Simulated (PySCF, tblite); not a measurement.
# C₂H₁₆F₂N₂S₂Si₄, a complex of two parts: infrared bands, interaction energy, NMR shifts, core binding energies and electronic excitations, part 2 of 4

tblite 0.8.0 and PySCF 2.14.0. Atoms count from 0, parts from 1. The steps go on from the part before.

### 4 Counterpoise and decomposition: PBE0-D3(BJ)/def2-SVP

What the job is given:

```
{"job": {"kind": "inter", "xc": "PBE0", "basis": "def2-SVP", "disp": "d3bj", "pairs": false}, "charge": 0, "multiplicity": 1, "parts": [{"atoms": "0-13", "charge": 0, "multiplicity": 1}, {"atoms": "14-27", "charge": 0, "multiplicity": 1}]}
C     -0.155843     2.052410    -0.751890
S      0.117160     0.526508    -1.713589
Si     0.596586    -0.786945    -0.100387
F     -0.648777    -0.809480     0.928622
N      0.757050    -2.371068    -0.705604
Si     1.638580    -2.942535    -2.106353
H     -0.923530     1.877220    -0.005550
H      0.772381     2.358924    -0.279964
H     -0.485069     2.811832    -1.452534
H      1.677809    -0.235179     0.695689
H      0.457199    -3.082988    -0.060653
H      3.067377    -2.716279    -1.883594
H      1.115286    -2.227519    -3.262509
H      1.329406    -4.374264    -2.148197
C      5.250185    -2.359819    -5.625012
S      5.314795    -1.620014    -3.958254
Si     3.875221    -0.068420    -4.225312
F      2.606732    -0.699762    -4.993952
N      3.341252     0.510669    -2.712624
Si     4.249158     0.866390    -1.277891
H      4.229189    -2.645623    -5.854265
H      5.619696    -1.647363    -6.355679
H      5.888891    -3.236088    -5.604979
H      4.362221     0.943793    -5.148159
H      2.336923     0.607434    -2.637674
H      5.519040     1.449520    -1.703264
H      4.468406    -0.340157    -0.474891
H      3.438536     1.839579    -0.539108
```

Level: PBE0-D3(BJ)/def2-SVP interaction energy, counterpoise and uncorrected, gas phase.

Output:

```text
part 1, own basis, geometry of the cluster
coarse grid: 13072 points
cycle   1  E = -1173.5541409188  dE =  3.557e-01  |g| = 6.573e-01  |ddm| = 3.597e+00
cycle   2  E = -1173.4784364860  dE =  7.570e-02  |g| = 9.303e-01  |ddm| = 1.369e+00
cycle   3  E = -1173.6377990067  dE = -1.594e-01  |g| = 5.719e-02  |ddm| = 8.085e-01
cycle   4  E = -1173.6384693794  dE = -6.704e-04  |g| = 2.325e-02  |ddm| = 1.003e-01
cycle   5  E = -1173.6386093987  dE = -1.400e-04  |g| = 5.786e-03  |ddm| = 3.561e-02
cycle   6  E = -1173.6386174397  dE = -8.041e-06  |g| = 1.807e-03  |ddm| = 7.159e-03
final grid: 112384 points
cycle   7  E = -1173.7653038402  dE = -8.374e-06  |g| = 9.268e-03  |ddm| = 2.368e-02
cycle   8  E = -1173.7652851009  dE =  1.874e-05  |g| = 1.291e-02  |ddm| = 2.043e-02
cycle   9  E = -1173.7653244216  dE = -3.932e-05  |g| = 7.795e-04  |ddm| = 1.178e-02
cycle  10  E = -1173.7653245605  dE = -1.390e-07  |g| = 1.530e-04  |ddm| = 8.851e-04
cycle  11  E = -1173.7653245666  dE = -6.024e-09  |g| = 4.662e-05  |ddm| = 2.118e-04
cycle  12  E = -1173.7653245671  dE = -5.648e-10  |g| = 1.202e-05  |ddm| = 5.881e-05
converged SCF energy = -1173.7653245671

part 2, own basis, geometry of the cluster
coarse grid: 13072 points
cycle   1  E = -1173.5576113821  dE =  3.617e-01  |g| = 6.491e-01  |ddm| = 3.600e+00
cycle   2  E = -1173.4884839603  dE =  6.913e-02  |g| = 9.065e-01  |ddm| = 1.312e+00
cycle   3  E = -1173.6385714542  dE = -1.501e-01  |g| = 5.836e-02  |ddm| = 7.683e-01
cycle   4  E = -1173.6392766788  dE = -7.052e-04  |g| = 2.283e-02  |ddm| = 1.018e-01
cycle   5  E = -1173.6394108894  dE = -1.342e-04  |g| = 5.814e-03  |ddm| = 3.555e-02
cycle   6  E = -1173.6394189088  dE = -8.019e-06  |g| = 1.833e-03  |ddm| = 7.107e-03
final grid: 112384 points
cycle   7  E = -1173.7656997872  dE = -1.027e-05  |g| = 9.255e-03  |ddm| = 2.399e-02
cycle   8  E = -1173.7656811107  dE =  1.868e-05  |g| = 1.288e-02  |ddm| = 2.018e-02
cycle   9  E = -1173.7657201923  dE = -3.908e-05  |g| = 7.784e-04  |ddm| = 1.170e-02
cycle  10  E = -1173.7657203293  dE = -1.370e-07  |g| = 1.594e-04  |ddm| = 8.688e-04
cycle  11  E = -1173.7657203359  dE = -6.608e-09  |g| = 4.538e-05  |ddm| = 2.168e-04
cycle  12  E = -1173.7657203364  dE = -5.366e-10  |g| = 1.240e-05  |ddm| = 5.811e-05
converged SCF energy = -1173.7657203364

part 1, own basis, relaxed alone
coarse grid: 13072 points
cycle   1  E = -1173.5559088621  dE =  3.615e-01  |g| = 6.532e-01  |ddm| = 3.600e+00
cycle   2  E = -1173.4838385919  dE =  7.207e-02  |g| = 9.168e-01  |ddm| = 1.335e+00
cycle   3  E = -1173.6380506146  dE = -1.542e-01  |g| = 5.722e-02  |ddm| = 7.856e-01
cycle   4  E = -1173.6387263480  dE = -6.757e-04  |g| = 2.290e-02  |ddm| = 1.007e-01
cycle   5  E = -1173.6388627219  dE = -1.364e-04  |g| = 5.694e-03  |ddm| = 3.565e-02
cycle   6  E = -1173.6388705108  dE = -7.789e-06  |g| = 1.783e-03  |ddm| = 7.067e-03
final grid: 112384 points
cycle   7  E = -1173.7652018556  dE = -9.914e-06  |g| = 9.088e-03  |ddm| = 2.372e-02
cycle   8  E = -1173.7651840859  dE =  1.777e-05  |g| = 1.262e-02  |ddm| = 1.991e-02
cycle   9  E = -1173.7652215401  dE = -3.745e-05  |g| = 7.687e-04  |ddm| = 1.151e-02
cycle  10  E = -1173.7652216740  dE = -1.339e-07  |g| = 1.596e-04  |ddm| = 8.720e-04
cycle  11  E = -1173.7652216805  dE = -6.571e-09  |g| = 4.675e-05  |ddm| = 2.181e-04
cycle  12  E = -1173.7652216811  dE = -5.871e-10  |g| = 1.236e-05  |ddm| = 6.006e-05
converged SCF energy = -1173.7652216811

part 2, own basis, relaxed alone: E = -1173.7652216811 (as before)

cluster
final grid: 224760 points
cycle   1  E = -2347.5383385300  dE = -1.080e-02  |g| = 3.152e-02  |ddm| = 6.551e-01
cycle   2  E = -2347.5384842982  dE = -1.458e-04  |g| = 2.870e-02  |ddm| = 8.957e-02
cycle   3  E = -2347.5386878152  dE = -2.035e-04  |g| = 6.172e-03  |ddm| = 3.745e-02
cycle   4  E = -2347.5386949182  dE = -7.103e-06  |g| = 2.046e-03  |ddm| = 8.013e-03
cycle   5  E = -2347.5386960178  dE = -1.100e-06  |g| = 4.405e-04  |ddm| = 3.226e-03
cycle   6  E = -2347.5386960589  dE = -4.112e-08  |g| = 1.659e-04  |ddm| = 5.647e-04
cycle   7  E = -2347.5386960647  dE = -5.819e-09  |g| = 2.305e-05  |ddm| = 1.635e-04
cycle   8  E = -2347.5386960648  dE = -1.082e-10  |g| = 1.091e-05  |ddm| = 4.053e-05
converged SCF energy = -2347.5386960648

part 1 in the basis of the cluster
final grid: 224760 points
cycle   1  E = -1173.7676329350  dE = -2.306e-03  |g| = 6.167e-03  |ddm| = 2.540e-01
cycle   2  E = -1173.7676532838  dE = -2.035e-05  |g| = 3.738e-03  |ddm| = 2.357e-02
cycle   3  E = -1173.7676574664  dE = -4.183e-06  |g| = 1.234e-03  |ddm| = 7.633e-03
cycle   4  E = -1173.7676579256  dE = -4.593e-07  |g| = 3.905e-04  |ddm| = 2.325e-03
cycle   5  E = -1173.7676579662  dE = -4.059e-08  |g| = 6.593e-05  |ddm| = 4.968e-04
cycle   6  E = -1173.7676579669  dE = -7.012e-10  |g| = 3.259e-05  |ddm| = 8.676e-05
cycle   7  E = -1173.7676579672  dE = -2.292e-10  |g| = 5.392e-06  |ddm| = 3.602e-05
converged SCF energy = -1173.7676579672

part 2 in the basis of the cluster
final grid: 224760 points
cycle   1  E = -1173.7690531378  dE = -3.344e-03  |g| = 7.911e-03  |ddm| = 3.814e-01
cycle   2  E = -1173.7690774555  dE = -2.432e-05  |g| = 6.260e-03  |ddm| = 2.690e-02
cycle   3  E = -1173.7690843378  dE = -6.882e-06  |g| = 2.122e-03  |ddm| = 6.954e-03
cycle   4  E = -1173.7690851250  dE = -7.871e-07  |g| = 6.103e-04  |ddm| = 2.297e-03
cycle   5  E = -1173.7690852259  dE = -1.009e-07  |g| = 6.848e-05  |ddm| = 8.696e-04
cycle   6  E = -1173.7690852270  dE = -1.066e-09  |g| = 2.908e-05  |ddm| = 1.099e-04
cycle   7  E = -1173.7690852271  dE = -1.828e-10  |g| = 8.470e-06  |ddm| = 3.329e-05
converged SCF energy = -1173.7690852271

Interaction energy (kcal/mol)
  counterpoise       -6.968
  uncorrected       -10.549
  dispersion part    -5.742
  deformation        -0.406
  binding            -7.374

Decomposition of the uncorrected value (kcal/mol)
  electrostatic      -5.898
  Pauli               8.091
  orbital            -7.000
  dispersion         -5.742

Charge of each part in the cluster: 0.012 -0.012
```

It took 92 s on 1 thread of Arm Neoverse V2, shared host; peak memory 1.1 GiB.

Contacts at this geometry (a selection, picked against the atoms' radii; other short pairs can be missing):

| atoms | distance (Å) | kind (by distance and angle) | angle (°) |
| --- | --- | --- | --- |
| H24···S1 | 2.41 | hydrogen bond | 160 |

The decomposition goes in steps from the parts' own densities: electrostatics between them unchanged, then the rise on making their orbitals orthogonal (called Pauli here; it holds the exchange-correlation between the parts too, so it can be small or negative at long range), then orbital relaxation, then the dispersion term. Charges of the parts share the cluster's density out in proportion to the parts' own densities.

The SCF energies in the log hold no dispersion term; the tabulated energies do.

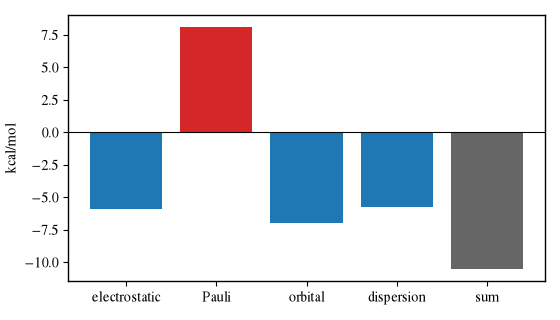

The terms of the uncorrected interaction energy.

The parts:

| part | SMILES | deformation (kcal/mol) | HOMO alone (eV) | charge in the cluster (e) |
| --- | --- | --- | --- | --- |
| 1 | CS[SiH](F)N[SiH3] | -0.08 | -6.96 | 0.012 |
| 2 | CS[SiH](F)N[SiH3] | -0.32 | -6.96 | -0.012 |

A deformation below zero shows that the part was relaxed at another level.

### 5 Shielding tensors: PBE0/pcSseg-1

Settings changed since step 4:

```diff
@@ -1,2 +1,2 @@
-{"job": {"kind": "inter", "xc": "PBE0", "basis": "def2-SVP", "disp": "d3bj", "pairs": false}, "charge": 0, "multiplicity": 1, "parts": [{"atoms": "0-13", "charge": 0, "multiplicity": 1}, {"atoms": "14-27", "charge": 0, "multiplicity": 1}]}
+{"job": {"kind": "nmr", "xc": "PBE0", "basis": "pcSseg-1"}, "charge": 0, "multiplicity": 1, "parts": [{"atoms": "0-13", "charge": 0, "multiplicity": 1}, {"atoms": "14-27", "charge": 0, "multiplicity": 1}]}
 C     -0.155843     2.052410    -0.751890
```

Method: GIAO PBE0/pcSseg-1 NMR shielding, non-relativistic, gas phase.

Output:

```text
coarse grid: 26136 points
cycle   1  E = -2348.1065239554  dE =  8.168e-01  |g| = 9.375e-01  |ddm| = 4.813e+00
cycle   2  E = -2347.9568769868  dE =  1.496e-01  |g| = 1.348e+00  |ddm| = 1.725e+00
cycle   3  E = -2348.2657807946  dE = -3.089e-01  |g| = 8.501e-02  |ddm| = 1.041e+00
cycle   4  E = -2348.2671170708  dE = -1.336e-03  |g| = 3.560e-02  |ddm| = 1.306e-01
cycle   5  E = -2348.2673944245  dE = -2.774e-04  |g| = 7.766e-03  |ddm| = 4.708e-02
cycle   6  E = -2348.2674075673  dE = -1.314e-05  |g| = 2.861e-03  |ddm| = 1.019e-02
cycle   7  E = -2348.2674090446  dE = -1.477e-06  |g| = 7.573e-04  |ddm| = 2.784e-03
final grid: 224760 points
cycle   8  E = -2348.3434826208  dE = -6.619e-05  |g| = 1.022e-02  |ddm| = 4.075e-02
cycle   9  E = -2348.3434643766  dE =  1.824e-05  |g| = 1.353e-02  |ddm| = 1.881e-02
cycle  10  E = -2348.3435064683  dE = -4.209e-05  |g| = 9.317e-04  |ddm| = 1.104e-02
cycle  11  E = -2348.3435066252  dE = -1.569e-07  |g| = 3.375e-04  |ddm| = 1.015e-03
cycle  12  E = -2348.3435066486  dE = -2.345e-08  |g| = 9.859e-05  |ddm| = 3.718e-04
cycle  13  E = -2348.3435066511  dE = -2.516e-09  |g| = 2.331e-05  |ddm| = 1.347e-04
cycle  14  E = -2348.3435066513  dE = -1.282e-10  |g| = 7.619e-06  |ddm| = 3.267e-05
converged SCF energy = -2348.3435066513

GIAO shielding tensors (ppm)
atom      isotropic    diamagn.    paramagn.     s11        s22        s33       span
  0 C      175.932     255.316     -79.384    165.051    170.161    192.582     27.531
  1 S      637.018    1065.472    -428.453    565.969    609.929    735.158    169.189
  2 Si     349.961     885.273    -535.311    321.251    350.919    377.714     56.462
  3 F      334.622     477.012    -142.390    308.895    315.953    379.019     70.124
  4 N      248.337     331.129     -82.791    215.981    246.280    282.751     66.769
  5 Si     403.293     883.009    -479.716    367.933    396.910    445.035     77.103
  6 H       29.414      34.206      -4.792     22.616     27.888     37.739     15.123
  7 H       29.513      34.343      -4.830     23.074     28.797     36.667     13.593
  8 H       29.498      31.804      -2.307     23.976     26.408     38.109     14.133
  9 H       25.963      36.467     -10.504     22.468     25.071     30.350      7.881
 10 H       31.162      35.042      -3.880     21.658     28.182     43.645     21.987
 11 H       26.329      33.301      -6.972     22.806     23.930     32.250      9.444
 12 H       26.714      33.731      -7.017     24.734     25.219     30.188      5.454
 13 H       26.983      29.734      -2.751     22.738     25.809     32.403      9.664
 14 C      176.129     244.590     -68.460    165.481    170.519    192.387     26.906
 15 S      643.938    1060.921    -416.983    568.569    601.921    761.324    192.755
 16 Si     351.640     877.878    -526.239    328.622    352.171    374.126     45.504
 17 F      337.997     473.223    -135.226    312.672    328.236    373.083     60.411
 18 N      238.390     334.366     -95.976    206.022    226.478    282.669     76.647
 19 Si     411.417     882.409    -470.992    372.678    404.647    456.925     84.247
 20 H       29.519      26.808       2.711     22.625     29.616     36.315     13.690
 21 H       29.615      19.992       9.623     23.763     26.990     38.093     14.330
 22 H       29.714      23.202       6.512     23.997     26.572     38.572     14.575
 23 H       26.045      25.187       0.857     22.146     23.789     32.200     10.054
 24 H       28.678      43.641     -14.962     16.623     22.313     47.099     30.476
 25 H       27.123      28.944      -1.820     23.346     25.496     32.528      9.182
 26 H       27.006      32.978      -5.972     24.112     25.472     31.435      7.323
 27 H       27.210      33.123      -5.913     23.427     26.692     31.512      8.085

== part 1 alone, relaxed ==
coarse grid: 13072 points
cycle   1  E = -1174.0503133513  dE =  3.842e-01  |g| = 6.632e-01  |ddm| = 3.376e+00
cycle   2  E = -1173.9792334853  dE =  7.108e-02  |g| = 9.442e-01  |ddm| = 1.191e+00
cycle   3  E = -1174.1303484872  dE = -1.511e-01  |g| = 5.946e-02  |ddm| = 7.061e-01
cycle   4  E = -1174.1310064785  dE = -6.580e-04  |g| = 2.572e-02  |ddm| = 9.159e-02
cycle   5  E = -1174.1311510006  dE = -1.445e-04  |g| = 5.611e-03  |ddm| = 3.386e-02
cycle   6  E = -1174.1311576345  dE = -6.634e-06  |g| = 2.107e-03  |ddm| = 6.970e-03
final grid: 112384 points
cycle   7  E = -1174.1691520142  dE = -1.651e-05  |g| = 9.604e-03  |ddm| = 2.018e-02
cycle   8  E = -1174.1691324142  dE =  1.960e-05  |g| = 1.348e-02  |ddm| = 1.777e-02
cycle   9  E = -1174.1691721308  dE = -3.972e-05  |g| = 8.091e-04  |ddm| = 1.052e-02
cycle  10  E = -1174.1691722496  dE = -1.188e-07  |g| = 2.230e-04  |ddm| = 7.609e-04
cycle  11  E = -1174.1691722612  dE = -1.154e-08  |g| = 5.334e-05  |ddm| = 2.457e-04
cycle  12  E = -1174.1691722619  dE = -6.985e-10  |g| = 1.428e-05  |ddm| = 6.417e-05
converged SCF energy = -1174.1691722619

GIAO shielding tensors (ppm)
atom      isotropic    diamagn.    paramagn.     s11        s22        s33       span
  0 C      176.461     250.722     -74.261    166.543    170.061    192.779     26.236
  1 S      641.719    1061.370    -419.652    559.676    607.340    758.140    198.464
  2 Si     348.763     879.814    -531.052    321.069    348.765    376.454     55.386
  3 F      338.326     471.197    -132.870    313.014    322.180    379.786     66.771
  4 N      253.515     326.312     -72.797    216.968    252.933    290.643     73.675
  5 Si     409.414     879.458    -470.044    367.813    401.509    458.922     91.109
  6 H       29.430      29.796      -0.366     22.773     28.718     36.798     14.025
  7 H       29.599      29.681      -0.081     23.814     27.300     37.684     13.870
  8 H       29.611      28.770       0.840     23.853     26.745     38.234     14.381
  9 H       26.073      30.487      -4.413     22.684     23.778     31.757      9.073
 10 H       31.280      31.892      -0.612     22.274     28.535     43.030     20.756
 11 H       27.008      29.216      -2.209     23.472     25.394     32.157      8.685
 12 H       26.959      29.569      -2.610     22.789     26.180     31.909      9.120
 13 H       27.065      28.098      -1.033     23.439     25.161     32.596      9.157
```

Wall time 2.2 min (1 thread of Arm Neoverse V2, shared host); peak memory 2.1 GiB.

The references, computed at this level on geometries of the same kind, shield at (ppm): ¹H TMS 31.72, ¹³C TMS 186.9, ²⁹Si TMS 349.2, ¹⁹F CFCl3 170.9, ¹⁵N NH3 267.7, ³³S CS2 504. Their shielding less the atom's gives the shift. The references are single molecules in the gas phase, so shifts against H2O, NH3, PH3, H3PO4 or CFCl3 are not on the usual liquid scales and can be off by tens of ppm.

| atoms | environment | σ (ppm) | δ (ppm) |
| --- | --- | --- | --- |
| C0 | carbon bonded to S, 3 H | 175.9 | 11.0 |
| C14 | carbon bonded to S, 3 H | 176.1 | 10.8 |
| H9 | hydrogen on a silicon bonded to F, N, S | 25.96 | 5.75 |
| H23 | hydrogen on a silicon bonded to F, N, S | 26.04 | 5.67 |
| H11 | hydrogen on a silicon bonded to N | 26.33 | 5.39 |
| H12 | hydrogen on a silicon bonded to N | 26.71 | 5.00 |
| H13 | hydrogen on a silicon bonded to N | 26.98 | 4.73 |
| H26 | hydrogen on a silicon bonded to N | 27.01 | 4.71 |
| H25 | hydrogen on a silicon bonded to N | 27.12 | 4.59 |
| H27 | hydrogen on a silicon bonded to N | 27.21 | 4.51 |
| H24 | hydrogen on a nitrogen bonded to 2 Si | 28.68 | 3.04 |
| H6 | hydrogen on a carbon bonded to S | 29.41 | 2.30 |
| H8 | hydrogen on a carbon bonded to S | 29.50 | 2.22 |
| H7 | hydrogen on a carbon bonded to S | 29.51 | 2.20 |
| H20 | hydrogen on a carbon bonded to S | 29.52 | 2.20 |
| H21 | hydrogen on a carbon bonded to S | 29.62 | 2.10 |
| H22 | hydrogen on a carbon bonded to S | 29.71 | 2.00 |
| H10 | hydrogen on a nitrogen bonded to 2 Si | 31.16 | 0.56 |
| S1 | sulfur bonded to C, Si | 637 | -133 |
| S15 | sulfur bonded to C, Si | 644 | -140 |
| Si2 | silicon bonded to F, N, S, H | 350.0 | -0.8 |
| Si16 | silicon bonded to F, N, S, H | 351.6 | -2.5 |
| Si5 | silicon bonded to N, 3 H | 403.3 | -54.1 |
| Si19 | silicon bonded to N, 3 H | 411.4 | -62.3 |
| F3 | fluorine bonded to Si | 334.6 | -163.7 |
| F17 | fluorine bonded to Si | 338.0 | -167.1 |
| N18 | nitrogen bonded to 2 Si, H | 238.4 | 29.3 |
| N4 | nitrogen bonded to 2 Si, H | 248.3 | 19.4 |

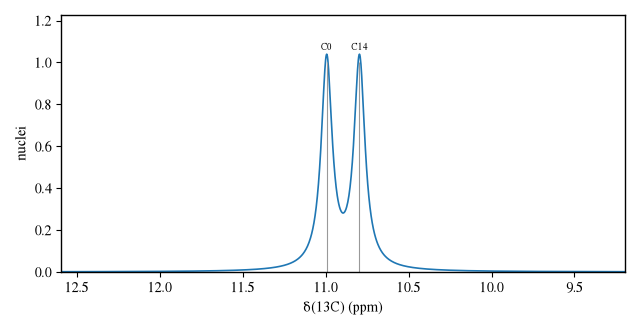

¹³C lines at the computed shifts, without couplings. Lines are broadened to a width of 0.08 ppm (Lorentzian).

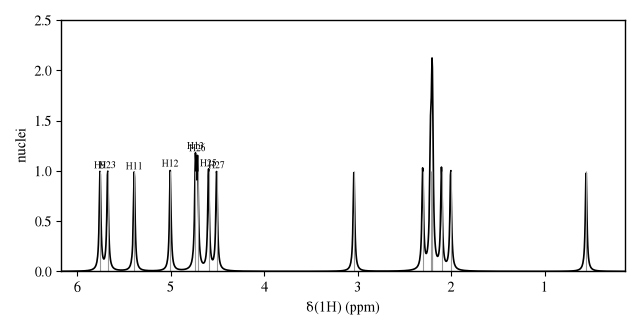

¹H lines at the computed shifts, without couplings. Lines are broadened to a width of 0.02 ppm (Lorentzian).

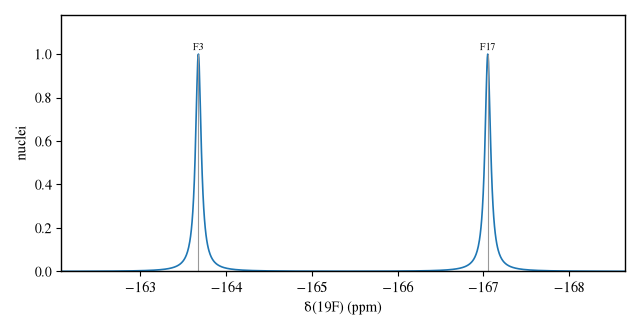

¹⁹F lines at the computed shifts, without couplings. Lines are broadened to a width of 0.08 ppm (Lorentzian).

The run also stored atomic charges by several schemes (e):

| atoms | Mulliken | IAO | Hirshfeld | ESP fit |
| --- | --- | --- | --- | --- |
| C0 | -0.39 | -0.49 | -0.11 | -0.42 |
| S1 | -0.37 | -0.18 | -0.04 | -0.26 |
| Si2 | 1.06 | 1.22 | 0.43 | 0.80 |
| F3 | -0.42 | -0.54 | -0.21 | -0.31 |
| N4 | -0.83 | -0.95 | -0.33 | -0.90 |
| Si5 | 0.59 | 0.74 | 0.35 | 0.61 |
| C14 | -0.40 | -0.49 | -0.11 | -0.40 |
| S15 | -0.34 | -0.21 | -0.09 | -0.25 |
| Si16 | 1.06 | 1.23 | 0.42 | 0.62 |
| F17 | -0.43 | -0.54 | -0.19 | -0.28 |
| N18 | -0.87 | -0.96 | -0.34 | -0.71 |
| Si19 | 0.61 | 0.75 | 0.35 | 0.38 |

Mulliken charges:

C0 -0.39; S1 -0.37; Si2 1.06; F3 -0.42; N4 -0.83; Si5 0.59; H6 0.17; H7 0.16; H8 0.17; H9 -0.11; H10 0.23; H11 -0.08; H12 -0.06; H13 -0.10; C14 -0.40; S15 -0.34; Si16 1.06; F17 -0.43; N18 -0.87; Si19 0.61; H20 0.16; H21 0.16; H22 0.16; H23 -0.10; H24 0.27; H25 -0.09; H26 -0.08; H27 -0.12

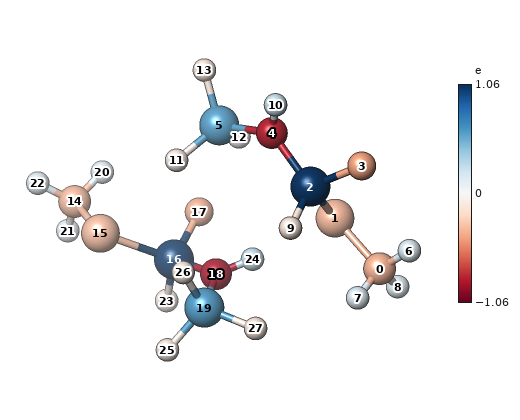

Mulliken charges, as colours on the atoms.

Mayer bond orders: C0–S1 0.98, S1–Si2 0.92, Si2–F3 0.92, Si2–N4 1.04, N4–Si5 0.89, C14–S15 0.99, S15–Si16 0.99, Si16–F17 0.89, Si16–N18 1.01, N18–Si19 0.92.

Against the parts alone, each relaxed by itself:

| atom | σ alone (ppm) | σ in the cluster | shift on binding (ppm) |
| --- | --- | --- | --- |
| N18 | 253.51 | 238.39 | +15.12 |
| Si5 | 409.41 | 403.29 | +6.12 |
| N4 | 253.51 | 248.34 | +5.18 |
| S1 | 641.72 | 637.02 | +4.70 |
| F3 | 338.33 | 334.62 | +3.70 |
| H24 | 31.28 | 28.68 | +2.60 |
| H11 | 27.01 | 26.33 | +0.68 |
| H12 | 26.96 | 26.71 | +0.25 |
| H27 | 27.07 | 27.21 | -0.15 |

[end of part 2 of 4]
